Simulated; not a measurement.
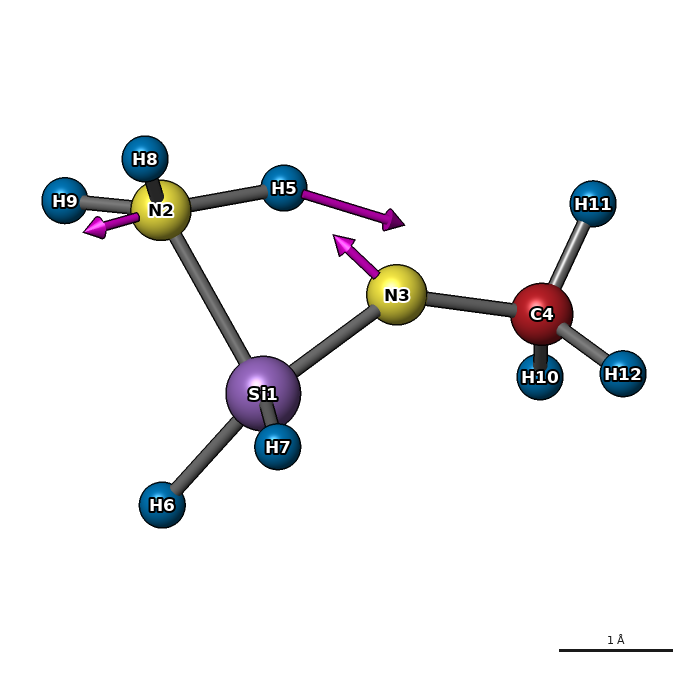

Arrows show the forces on the atoms, 1 Å of arrow for 1 eV/Å; forces under a tenth of the largest aren't drawn. Level of theory: PBE0-D4/def2-SVP.

On which atom is the force largest, and how large is it?

On H5: 1.02 eV/Å.

Along which bond is the force strongest?

N2–H5, now 1.253 Å: the forces push its atoms apart, so a first step downhill lengthens it.

List the force components in the frame of the picture (x right, y up, z towards the viewer), in eV/Å.

```tsv
atom	Fx	Fy	Fz
Si1	−0.02	0.05	0.00
N2	−0.49	−0.14	0.28
N3	−0.40	0.37	0.09
C4	0.00	0.00	0.00
H5	0.91	−0.28	−0.37
H6	0.00	0.00	0.00
H7	0.00	0.00	0.00
H8	0.00	0.00	0.00
H9	0.00	0.00	0.00
H10	0.00	0.00	0.00
H11	0.00	0.00	0.00
H12	0.00	0.00	0.00
```

Run time: the PBE0-D4/def2-SVP run behind this (12 atoms in its input) needed 55 s (wall time) on 4 threads of Arm Neoverse V2. The host was shared, and the program was a development build.
